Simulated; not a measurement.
# Into the molecule: bis(pyridyl)ethene, between Au electrodes

The density of states of bis(pyridyl)ethene, between Au electrodes, layer by layer along the current (PBE). Dotted lines bound the molecule, the dashed one is the Fermi level; the scale's end colour stands for higher values too. Spin–orbit coupling is left out.

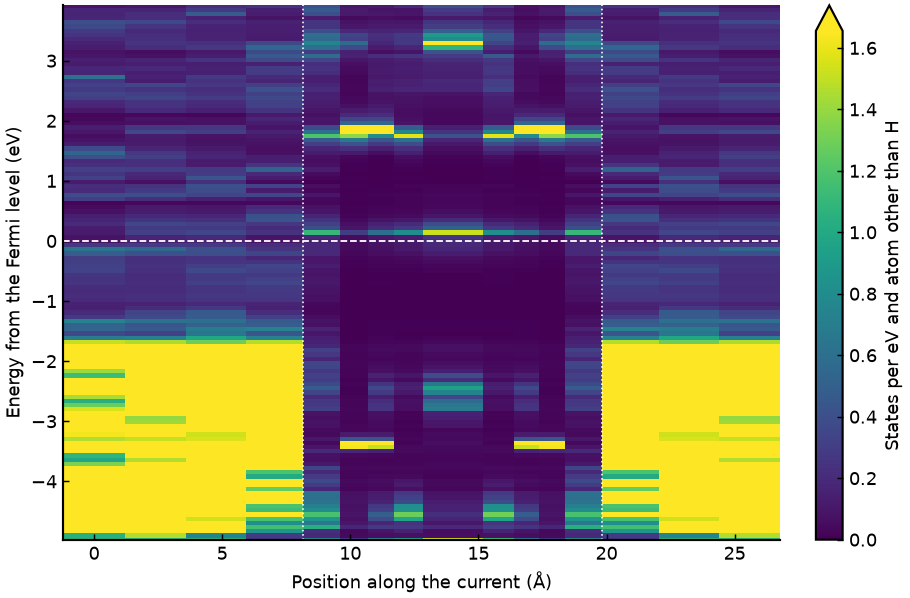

Within 0.15 eV of the Fermi level the electrodes' full layers have about 0.28 states per eV and atom. In the molecule's layers it is about 0.36 (N) and 0.092 to 0.47 (C), counted for each atom other than hydrogen. How many electrons get through, the map alone doesn't tell. Semilocal functionals put a molecule's levels too close to the Fermi level, which as a rule makes such junctions conduct too well.

Unless a measurement is named, the values are calculated.

Measured cost: 2.1 h on 8 threads of Arm Neoverse V1, shared host (SCF, transmission and DOS, PBE, H10Au47C12N2, 71 atoms, k-mesh 4×4×1, cutoff 420 eV).
